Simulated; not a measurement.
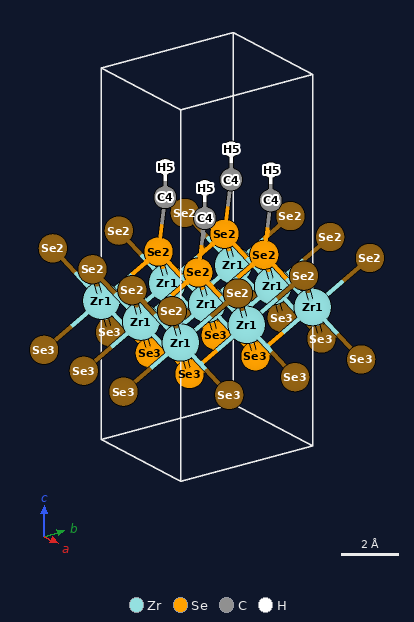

Fig. 1: The starting structure (ball-and-stick view of the 2 × 2 repeat of the cell, with the vacuum cut short, seen slightly off an axis; neighbours outside the cell are drawn fainter; atoms are numbered from 1 in the order of the input). An atom can appear more than once, as a periodic image. Near neighbours in the periodic cell (some may lie outside the picture): Zr has 6 Se at 2.69 Å; Se has 1 C at 2.17 Å and 3 Zr at 2.69 Å; Se has 3 Zr at 2.69 Å; C has 1 H at 1.10 Å and 1 Se at 2.17 Å; H has 1 C at 1.10 Å.

**Geometry relaxation of ZrHCSe2 (part 1 of 2)**

The run: geometry relaxation of ZrHCSe2 (slab, 5 atoms in the cell). Method and program: DFT PBE+D3(BJ), scalar-relativistic, plane waves, PAW, PAW set soft_1.

The run did not end well. The input holds or restrains some coordinates. Forces given for the steps count only the free coordinates. Figures and captions count atoms from 1; the log counts them from 0 in places.

### What the program printed
```
Engine: dft, aarch64-unknown-linux-gnu
Pseudopotentials: kind: paw
Pseudopotential: Zr, paw, valence charge 12, recommended cutoff 420 eV (normal), [file]
Pseudopotential: Se, paw, valence charge 16, recommended cutoff 420 eV (normal), [file]
Pseudopotential: C, paw, valence charge 4, recommended cutoff 420 eV (normal), [file]
Pseudopotential: H, paw, valence charge 1, recommended cutoff 420 eV (normal), [file]
Functional definition: PBE
  parameter kappa = 0.804
  parameter beta = 0.06672455060314922
  exchange = pbe_x(kappa = kappa, mu = beta*pi^2/3)
  correlation = pbe_c(beta = beta)
Crystal: 5 atoms, lattice volume = 241.579 Å³
Basis set: ecut = 420 eV, 4711 PW (Γ), exchange–correlation on 54×54×270 points (8 copies of the dense FFT grid, shifted against one another)
Bands: 30, of which v1, the nominal top of the filled ones, is band 25 counted from 1 (24 counted from 0)
Symmetry: 1 space group operations
k-points: 41 of 81 (time reversal used)
Non-local potential: Zr, projectors of the file, l = 0: 3, l = 1: 2, l = 2: 2, l = 3: 1
Non-local potential: Se, projectors of the file, l = 0: 2, l = 1: 2, l = 2: 3, l = 3: 1
Non-local potential: C, projectors of the file, l = 0: 2, l = 1: 2, l = 2: 1
Non-local potential: H, projectors of the file, l = 0: 2, l = 1: 1
PAW form: soft (Blöchl's): semilocal exchange-correlation on the pseudo side does not see the compensation charge
PAW one-centre angular grid: Zr, 590 points (default); XC on 64 Gauss nodes
PAW one-centre angular grid: Se, 590 points (default); XC on 64 Gauss nodes
PAW one-centre angular grid: C, 110 points (default); XC on 64 Gauss nodes
PAW one-centre angular grid: H, 110 points (default); XC on 64 Gauss nodes
Initial density: superposition of atomic densities (neutral atoms: chi_scale 0, normalization atom)
Starting moments: Σ|m| = 1 μB on 1 of 5 sites
Initial wavefunctions: pseudopotential atomic-orbital guess
Functional: x = pbe(κ = 0.804, μ = 0.2195149727645171), c = pbe(β = 0.06672455060314922)
SCF iter   1: F=—  HF=-15386.979576 eV  |F-HF|=—  |Δ(HF+E_count)|=         —  Δρ=1.82e-2 (↑1.46e-2 ↓1.82e-2)  dr2=4.87e0  dr2_m=3.70e-2  M=0.899 μB ∫|m|=0.961 μB  β_m=1.00  ethr=3.10e-3  p=0.000 e·Å  D=8.88e-6 V/Å  ΔV_dip=-0.00 eV  dr2_dipole=1.26e0  V_vac-E_F(+/−)=6.00/6.00 eV  ⟨swp⟩=7.2  Hψ=10889  notcnv=0
Mixer restart at iter 1: flushing history
efield: sawtooth ramp at fractional position 0.8430 (placed from the atoms, in the widest stretch of the axis that holds none; the zero of the levels goes with the place), width 0.0400; the density the first Hamiltonian is built on has a dipole p = 0.000 e·Å; the dipole correction subtracts the counter field D = 8.88e-6 V/Å, which shifts the + side's vacuum level by -0.00 eV against the − side's; the planar-averaged density in the ramp window peaks in size at 8.2e-6 e/Å³
preconditioner: auto → LDOS  [metal: Δε(μ)=0.002 eV  Ē_g=7.889 eV  σ=0.050 eV  W_gap=0.02  n_scr=42 (ndim 8)  ℏωp=10.9 eV  f_vac=0.556  D(μ)=4.73/eV (n_scr^D=10)]
spin=Collinear: LDOS preconditioning applied to the charge; magnetization (m = ρ↑ − ρ↓) channel mixes plain (no charge-response kernel on spin).
SCF iter   2: F=—  HF=-15387.403392 eV  |F-HF|=—  |Δ(HF+E_count)|=   4.24e-1  Δρ=1.17e-2 (↑1.05e-2 ↓1.17e-2)  dr2=2.48e0  dr2_m=1.21e-2  M=1.051 μB ∫|m|=1.132 μB  β_m=0.50  ethr=3.10e-3  p=0.020 e·Å  D=1.51e-2 V/Å  ΔV_dip=-0.30 eV  dr2_dipole=7.29e-1  V_vac-E_F(+/−)=5.43/5.72 eV  ⟨swp⟩=2.0  Hψ=3910  notcnv=0  defer=57
density mixer auto → msr1: a metal under ldos (density of states about μ 1.19 of a free-electron gas's, 42 screened modes)
SCF iter   3: F=—  HF=-15387.677421 eV  |F-HF|=—  |Δ(HF+E_count)|=   2.74e-1  Δρ=6.89e-3 (↑4.63e-3 ↓6.89e-3)  dr2=2.45e-1  dr2_m=3.93e-2  M=1.419 μB ∫|m|=1.550 μB  β_m=0.74  ethr=3.10e-3  p=0.068 e·Å  D=5.08e-2 V/Å  ΔV_dip=-1.00 eV  dr2_dipole=5.01e-2  V_vac-E_F(+/−)=4.27/5.27 eV  ⟨swp⟩=2.4  Hψ=3594  notcnv=0  defer=57
SCF iter   4: F=—  HF=-15387.802148 eV  |F-HF|=—  |Δ(HF+E_count)|=         —  Δρ=6.43e-3 (↑6.43e-3 ↓5.40e-3)  dr2=5.27e-2  dr2_m=6.95e-2  M=2.093 μB ∫|m|=2.102 μB  β_m=0.74  ethr=5.01e-4  p=0.082 e·Å  D=6.11e-2 V/Å  ΔV_dip=-1.21 eV  dr2_dipole=3.33e-3  V_vac-E_F(+/−)=3.95/5.16 eV  ⟨swp⟩=2.1  Hψ=4074  notcnv=0  defer=52
SCF iter   5: F=—  HF=-15387.831978 eV  |F-HF|=—  |Δ(HF+E_count)|=   2.98e-2  Δρ=3.78e-3 (↑3.78e-3 ↓3.37e-3)  dr2=2.14e-2  dr2_m=2.55e-2  M=2.344 μB ∫|m|=2.352 μB  β_m=0.87  ethr=1.08e-4  p=0.085 e·Å  D=6.35e-2 V/Å  ΔV_dip=-1.26 eV  dr2_dipole=1.58e-3  V_vac-E_F(+/−)=3.88/5.13 eV  ⟨swp⟩=2.3  Hψ=3571  notcnv=0  defer=52
SCF iter   6: F=—  HF=-15387.869996 eV  |F-HF|=—  |Δ(HF+E_count)|=   3.80e-2  Δρ=8.96e-4 (↑7.08e-4 ↓8.96e-4)  dr2=5.93e-3  dr2_m=6.77e-4  M=2.606 μB ∫|m|=2.620 μB  β_m=0.85  ethr=4.37e-5  p=0.087 e·Å  D=6.49e-2 V/Å  ΔV_dip=-1.28 eV  dr2_dipole=4.63e-4  V_vac-E_F(+/−)=3.85/5.13 eV  ⟨swp⟩=3.2  Hψ=4959  notcnv=0  defer=57
SCF iter   7: F=—  HF=-15387.869635 eV  |F-HF|=—  |Δ(HF+E_count)|=   3.61e-4  Δρ=4.21e-4 (↑3.07e-4 ↓4.21e-4)  dr2=9.57e-4  dr2_m=1.81e-4  M=2.615 μB ∫|m|=2.630 μB  β_m=0.88  ethr=1.21e-5  p=0.084 e·Å  D=6.30e-2 V/Å  ΔV_dip=-1.25 eV  dr2_dipole=5.83e-6  V_vac-E_F(+/−)=3.91/5.16 eV  ⟨swp⟩=2.0  Hψ=4213  notcnv=0  defer=57
SCF iter   8: F=—  HF=-15387.869992 eV  |F-HF|=—  |Δ(HF+E_count)|=   3.57e-4  Δρ=1.72e-4 (↑1.66e-4 ↓1.72e-4)  dr2=5.42e-5  dr2_m=5.05e-5  M=2.630 μB ∫|m|=2.646 μB  β_m=0.83  ethr=1.95e-6  p=0.083 e·Å  D=6.20e-2 V/Å  ΔV_dip=-1.23 eV  dr2_dipole=6.48e-8  V_vac-E_F(+/−)=3.94/5.16 eV  ⟨swp⟩=2.0  Hψ=3980  notcnv=0  defer=57
SCF iter   9: F=—  HF=-15387.870078 eV  |F-HF|=—  |Δ(HF+E_count)|=   8.60e-5  Δρ=5.80e-5 (↑5.75e-5 ↓5.80e-5)  dr2=2.42e-5  dr2_m=5.95e-6  M=2.641 μB ∫|m|=2.658 μB  β_m=0.88  ethr=1.11e-7  p=0.083 e·Å  D=6.21e-2 V/Å  ΔV_dip=-1.23 eV  dr2_dipole=9.91e-6  V_vac-E_F(+/−)=3.94/5.17 eV  ⟨swp⟩=2.6  Hψ=4544  notcnv=0  defer=59
SCF iter  10: F=—  HF=-15387.870090 eV  |F-HF|=—  |Δ(HF+E_count)|=   1.24e-5  Δρ=2.90e-5 (↑2.90e-5 ↓2.73e-5)  dr2=6.33e-6  dr2_m=1.31e-6  M=2.645 μB ∫|m|=2.662 μB  β_m=0.94  ethr=3.19e-8  p=0.083 e·Å  D=6.23e-2 V/Å  ΔV_dip=-1.23 eV  dr2_dipole=3.11e-6  V_vac-E_F(+/−)=3.94/5.17 eV  ⟨swp⟩=8.2  Hψ=12042  notcnv=0
SCF iter  11: F=-15387.870093 eV  HF=-15387.870093 eV  |F-HF|=3.73e-8  |Δ(HF+E_count)|=   3.41e-6  Δρ=1.47e-5 (↑1.47e-5 ↓1.03e-5)  dr2=6.04e-7  dr2_m=2.21e-7  M=2.647 μB ∫|m|=2.664 μB  ethr=1.29e-8  p=0.083 e·Å  D=6.25e-2 V/Å  ΔV_dip=-1.24 eV  dr2_dipole=1.80e-8  V_vac-E_F(+/−)=3.93/5.17 eV  ⟨swp⟩=6.4  Hψ=9384  notcnv=0
SCF 1 converged in 11 iterations: F = -15387.870093 eV  dr2 = 6.04e-7
  greatest PAW one-centre occupation: 1.000 electrons in one spin orbital (limit 2), on the Se atom at site 1 (counted from 0), in its partial waves of l = 2
relax step   1: F+E_penalty+E_count = -15387.87009339 eV  Δ(F+E_penalty+E_count) = +0.000e0 eV  max|allowed force component| = 1.865e0 eV/Å  Δτ_max = 0.0000 Å  (11 SCF iters, dr2 threshold 1.56e-5 eV, accepted)
Initial density: handed on by an earlier stage of this run
Starting moments: Σ|m| = 1 μB on 1 of 5 sites; this step starts from the density that it was given
Initial wavefunctions: those handed on with the density
iter 1 solved again at ethr=2.98e-4 eV; its pass at ethr=3.10e-3 eV (dr2=1.46e-1 eV) is discarded
SCF iter   1: F=—  HF=-15388.129142 eV  |F-HF|=—  |Δ(HF+E_count)|=         —  Δρ=4.26e-3 (↑4.15e-3 ↓4.26e-3)  dr2=1.47e-1  dr2_m=2.03e-2  M=2.481 μB ∫|m|=2.506 μB  β_m=1.00  ethr=2.98e-4  p=0.083 e·Å  D=6.25e-2 V/Å  ΔV_dip=-1.24 eV  dr2_dipole=4.91e-2  V_vac-E_F(+/−)=3.70/4.94 eV  ⟨swp⟩=1.0  Hψ=9854  notcnv=0  defer=43
efield: sawtooth ramp at fractional position 0.8430 (handed on by an earlier solve), width 0.0400; the density the first Hamiltonian is built on has a dipole p = 0.083 e·Å; the dipole correction subtracts the counter field D = 6.25e-2 V/Å, which shifts the + side's vacuum level by -1.24 eV against the − side's; the planar-averaged density in the ramp window peaks in size at 1.3e-5 e/Å³
preconditioner: auto → LDOS  [metal: Δε(μ)=0.008 eV  Ē_g=7.886 eV  σ=0.050 eV  W_gap=0.09  n_scr=42 (ndim 8)  ℏωp=10.9 eV  f_vac=0.584  D(μ)=3.07/eV (n_scr^D=8)]
spin=Collinear: LDOS preconditioning applied to the charge; magnetization (m = ρ↑ − ρ↓) channel mixes plain (no charge-response kernel on spin).
SCF iter   2: F=—  HF=-15388.164586 eV  |F-HF|=—  |Δ(HF+E_count)|=   3.54e-2  Δρ=2.22e-3 (↑2.22e-3 ↓2.19e-3)  dr2=1.21e-1  dr2_m=9.37e-4  M=2.464 μB ∫|m|=2.496 μB  β_m=0.39  ethr=2.98e-4  p=0.088 e·Å  D=6.59e-2 V/Å  ΔV_dip=-1.30 eV  dr2_dipole=4.55e-2  V_vac-E_F(+/−)=3.64/4.95 eV  ⟨swp⟩=2.4  Hψ=3584  notcnv=0  defer=58
density mixer auto → msr1: a metal under ldos (density of states about μ 0.90 of a free-electron gas's, 42 screened modes)
SCF iter   3: F=—  HF=-15388.154755 eV  |F-HF|=—  |Δ(HF+E_count)|=   9.83e-3  Δρ=1.70e-3 (↑1.13e-3 ↓1.70e-3)  dr2=6.74e-2  dr2_m=1.36e-3  M=2.469 μB ∫|m|=2.504 μB  β_m=0.69  ethr=2.47e-4  p=0.095 e·Å  D=7.09e-2 V/Å  ΔV_dip=-1.40 eV  dr2_dipole=2.61e-2  V_vac-E_F(+/−)=3.57/4.97 eV  ⟨swp⟩=2.0  Hψ=3335  notcnv=0  defer=58
SCF iter   4: F=—  HF=-15388.152262 eV  |F-HF|=—  |Δ(HF+E_count)|=   2.49e-3  Δρ=3.52e-4 (↑3.52e-4 ↓3.40e-4)  dr2=1.52e-3  dr2_m=1.86e-4  M=2.513 μB ∫|m|=2.542 μB  β_m=0.75  ethr=1.37e-4  p=0.105 e·Å  D=7.89e-2 V/Å  ΔV_dip=-1.56 eV  dr2_dipole=6.41e-4  V_vac-E_F(+/−)=3.46/5.02 eV  ⟨swp⟩=2.1  Hψ=3490  notcnv=0  defer=58
SCF iter   5: F=—  HF=-15388.152315 eV  |F-HF|=—  |Δ(HF+E_count)|=   5.31e-5  Δρ=1.46e-4 (↑1.46e-4 ↓8.29e-5)  dr2=1.01e-4  dr2_m=1.77e-5  M=2.517 μB ∫|m|=2.547 μB  β_m=0.76  ethr=3.10e-6  p=0.108 e·Å  D=8.11e-2 V/Å  ΔV_dip=-1.60 eV  dr2_dipole=2.51e-5  V_vac-E_F(+/−)=3.43/5.04 eV  ⟨swp⟩=2.0  Hψ=3516  notcnv=0  defer=58
SCF iter   6: F=-15388.152323 eV  HF=-15388.152325 eV  |F-HF|=2.33e-6  |Δ(HF+E_count)|=   1.02e-5  Δρ=4.59e-5 (↑4.59e-5 ↓3.08e-5)  dr2=1.14e-5  dr2_m=1.53e-6  M=2.519 μB ∫|m|=2.549 μB  ethr=2.04e-7  p=0.109 e·Å  D=8.18e-2 V/Å  ΔV_dip=-1.62 eV  dr2_dipole=4.49e-7  V_vac-E_F(+/−)=3.42/5.04 eV  ⟨swp⟩=7.8  Hψ=10730  notcnv=0
SCF 2 converged in 6 iterations: F = -15388.152323 eV  dr2 = 1.14e-5
[... from here on the iterations of each SCF are left out, up to the last one ...]
relax step   2: F+E_penalty+E_count = -15388.15232297 eV  Δ(F+E_penalty+E_count) = -2.822e-1 eV  max|allowed force component| = 1.510e0 eV/Å  Δτ_max = 0.1063 Å  (6 SCF iters, dr2 threshold 1.00e-4 eV, accepted)
efield: sawtooth ramp at fractional position 0.8430 (handed on by an earlier solve), width 0.0400; the density the first Hamiltonian is built on has a dipole p = 0.109 e·Å; the dipole correction subtracts the counter field D = 8.18e-2 V/Å, which shifts the + side's vacuum level by -1.62 eV against the − side's; the planar-averaged density in the ramp window peaks in size at 5.7e-6 e/Å³
preconditioner: auto → LDOS  [metal: Δε(μ)=0.031 eV  Ē_g=8.229 eV  σ=0.050 eV  W_gap=0.31  n_scr=42 (ndim 8)  ℏωp=10.9 eV  f_vac=0.594  D(μ)=2.35/eV (n_scr^D=8)]
spin=Collinear: LDOS preconditioning applied to the charge; magnetization (m = ρ↑ − ρ↓) channel mixes plain (no charge-response kernel on spin).
density mixer auto → msr1: a metal under ldos (density of states about μ 1.22 of a free-electron gas's, 42 screened modes)
SCF 3 converged in 9 iterations: F = -15388.383309 eV  dr2 = 2.36e-6
relax step   3: F+E_penalty+E_count = -15388.38330941 eV  Δ(F+E_penalty+E_count) = -2.310e-1 eV  max|allowed force component| = 3.561e0 eV/Å  Δτ_max = 0.1948 Å  (9 SCF iters, dr2 threshold 1.00e-4 eV, accepted)
efield: sawtooth ramp at fractional position 0.8430 (handed on by an earlier solve), width 0.0400; the density the first Hamiltonian is built on has a dipole p = 0.095 e·Å; the dipole correction subtracts the counter field D = 7.08e-2 V/Å, which shifts the + side's vacuum level by -1.40 eV against the − side's; the planar-averaged density in the ramp window peaks in size at 1.1e-5 e/Å³
preconditioner: auto → LDOS  [metal: Δε(μ)=0.041 eV  Ē_g=8.092 eV  σ=0.050 eV  W_gap=0.40  n_scr=42 (ndim 8)  ℏωp=10.9 eV  f_vac=0.594  D(μ)=1.96/eV (n_scr^D=6)]
spin=Collinear: LDOS preconditioning applied to the charge; magnetization (m = ρ↑ − ρ↓) channel mixes plain (no charge-response kernel on spin).
density mixer auto → msr1: a metal under ldos (density of states about μ 1.04 of a free-electron gas's, 42 screened modes)
SCF 4 converged in 7 iterations: F = -15388.528498 eV  dr2 = 8.07e-7
relax step   4: F+E_penalty+E_count = -15388.52849809 eV  Δ(F+E_penalty+E_count) = -1.452e-1 eV  max|allowed force component| = 1.216e0 eV/Å  Δτ_max = 0.1919 Å  (7 SCF iters, dr2 threshold 1.00e-4 eV, accepted)
efield: sawtooth ramp at fractional position 0.8430 (handed on by an earlier solve), width 0.0400; the density the first Hamiltonian is built on has a dipole p = 0.101 e·Å; the dipole correction subtracts the counter field D = 7.53e-2 V/Å, which shifts the + side's vacuum level by -1.49 eV against the − side's; the planar-averaged density in the ramp window peaks in size at 6.2e-6 e/Å³
preconditioner: auto → LDOS  [metal: Δε(μ)=0.010 eV  Ē_g=8.191 eV  σ=0.050 eV  W_gap=0.12  n_scr=10 (ndim 8)  ℏωp=10.9 eV  f_vac=0.594  D(μ)=2.25/eV (n_scr^D=8)]
spin=Collinear: LDOS preconditioning applied to the charge; magnetization (m = ρ↑ − ρ↓) channel mixes plain (no charge-response kernel on spin).
density mixer auto → msr1: a metal under ldos (density of states about μ 1.09 of a free-electron gas's, 42 screened modes)
SCF 5 converged in 6 iterations: F = -15388.582221 eV  dr2 = 1.26e-5
relax step   5: F+E_penalty+E_count = -15388.58222065 eV  Δ(F+E_penalty+E_count) = -5.372e-2 eV  max|allowed force component| = 2.549e-1 eV/Å  Δτ_max = 0.0890 Å  (6 SCF iters, dr2 threshold 1.00e-4 eV, accepted)
efield: sawtooth ramp at fractional position 0.8430 (handed on by an earlier solve), width 0.0400; the density the first Hamiltonian is built on has a dipole p = 0.099 e·Å; the dipole correction subtracts the counter field D = 7.43e-2 V/Å, which shifts the + side's vacuum level by -1.47 eV against the − side's; the planar-averaged density in the ramp window peaks in size at 6.8e-6 e/Å³
preconditioner: auto → LDOS  [metal: Δε(μ)=0.032 eV  Ē_g=8.206 eV  σ=0.050 eV  W_gap=0.35  n_scr=42 (ndim 8)  ℏωp=10.9 eV  f_vac=0.599  D(μ)=1.64/eV (n_scr^D=6)]
spin=Collinear: LDOS preconditioning applied to the charge; magnetization (m = ρ↑ − ρ↓) channel mixes plain (no charge-response kernel on spin).
density mixer auto → msr1: a metal under ldos (density of states about μ 1.04 of a free-electron gas's, 42 screened modes)
SCF 6 converged in 9 iterations: F = -15388.622234 eV  dr2 = 2.59e-8
relax step   6: F+E_penalty+E_count = -15388.62223365 eV  Δ(F+E_penalty+E_count) = -4.001e-2 eV  max|allowed force component| = 3.360e-1 eV/Å  Δτ_max = 0.1437 Å  (9 SCF iters, dr2 threshold 4.06e-6 eV, accepted)
efield: sawtooth ramp at fractional position 0.8430 (handed on by an earlier solve), width 0.0400; the density the first Hamiltonian is built on has a dipole p = 0.096 e·Å; the dipole correction subtracts the counter field D = 7.21e-2 V/Å, which shifts the + side's vacuum level by -1.43 eV against the − side's; the planar-averaged density in the ramp window peaks in size at 2.5e-6 e/Å³
preconditioner: auto → LDOS  [metal: Δε(μ)=0.030 eV  Ē_g=8.122 eV  σ=0.050 eV  W_gap=0.33  n_scr=42 (ndim 8)  ℏωp=10.9 eV  f_vac=0.601  D(μ)=1.02/eV (n_scr^D=4)]
spin=Collinear: LDOS preconditioning applied to the charge; magnetization (m = ρ↑ − ρ↓) channel mixes plain (no charge-response kernel on spin).
density mixer auto → msr1: a metal under ldos (density of states about μ 0.98 of a free-electron gas's, 42 screened modes)
SCF 7 converged in 9 iterations: F = -15388.664024 eV  dr2 = 2.17e-7
relax step   7: F+E_penalty+E_count = -15388.66402444 eV  Δ(F+E_penalty+E_count) = -4.179e-2 eV  max|allowed force component| = 4.648e-1 eV/Å  Δτ_max = 0.1916 Å  (9 SCF iters, dr2 threshold 7.06e-6 eV, accepted)
```

Time and hardware: the PBE+D3(BJ) relaxation behind this (5 atoms in its input) was stopped at its time limit after 11 min of wall time on one thread of Arm Neoverse V1, with a peak memory of 0.86 GiB. The command was `dft run input.yaml --threads 1 --pin off --max-ram 3072MiB --backend cpu --events-out ev --progress --plain --runs-dir out`. The host was shared, and the program was a development build.
